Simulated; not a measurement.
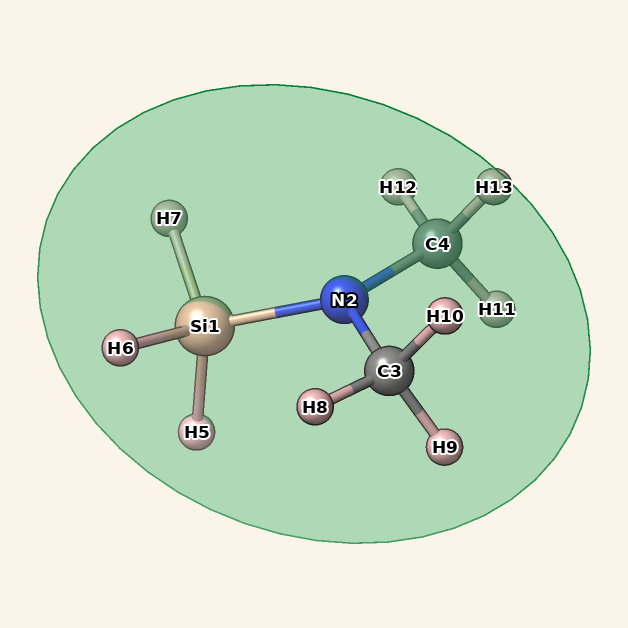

A disc through the centre of mass is drawn in. Distant atoms are faded towards the background colour. The geometry was computed by an optimisation with PBE0-D4/def2-TZVP.

Is the plane of the disc a mirror plane of the structure?

Answer. Yes. The reflection leaves Si1, N2, H5 in place and moves C3 ↔ C4; H6 ↔ H7; H8 ↔ H12; H9 ↔ H11; H10 ↔ H13. The point group is Cs.

Run time: the PBE0-D4/def2-TZVP relaxation behind this (13 atoms in its input) took 13 s on 8 threads of AMD EPYC 7B13. The host was shared, and the program was a development build.
